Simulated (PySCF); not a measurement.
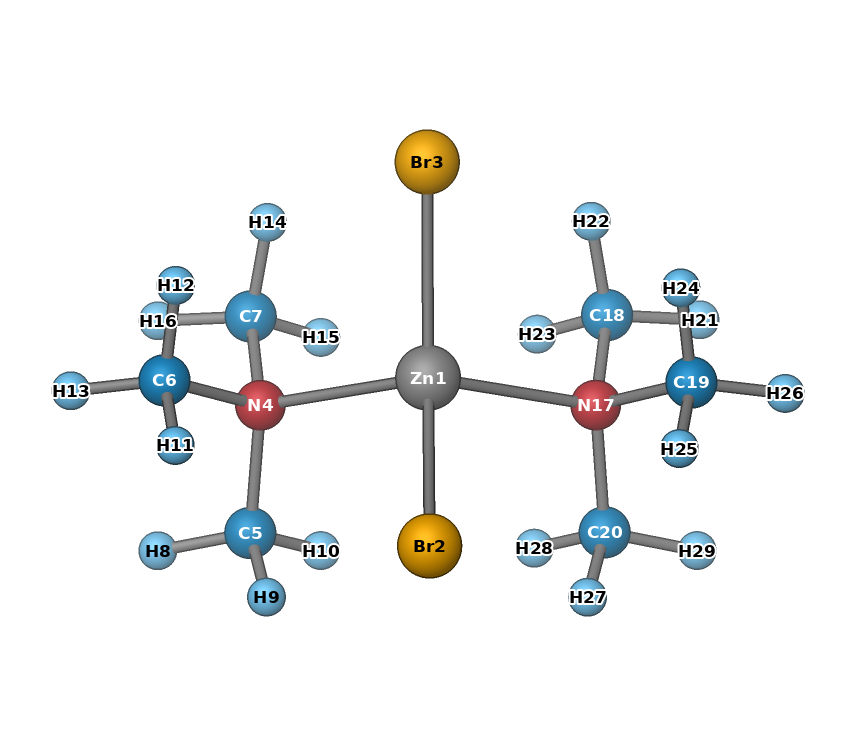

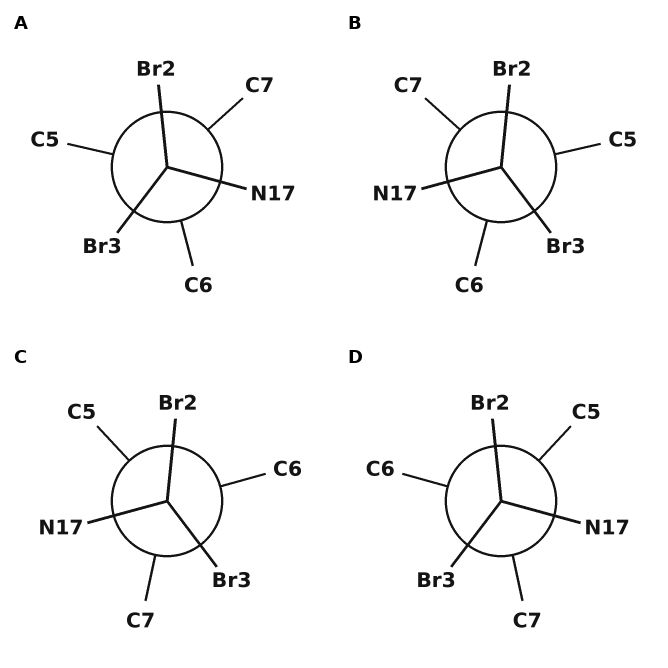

Distant atoms are faded towards the background colour. Bonds that would overlap in a projection are set slightly apart. Computed geometry: PBE0-D3(BJ)/def2-SVP optimisation. No frequency run is at hand to confirm it as a minimum.

Q: Which Newman projection shows the view along Zn1–N4, with Zn1 in front?

A: C. The torsion angle Br2–Zn1–N4–C5 is −49°, synclinal (gauche).

Timing: the PBE0-D3(BJ)/def2-SVP geometry optimisation behind this (29 atoms in its input) took 25 min of wall time on 2 threads of Intel Xeon Platinum 8259CL, with a peak memory of 3.2 GiB. The host was shared, so the time is rough.
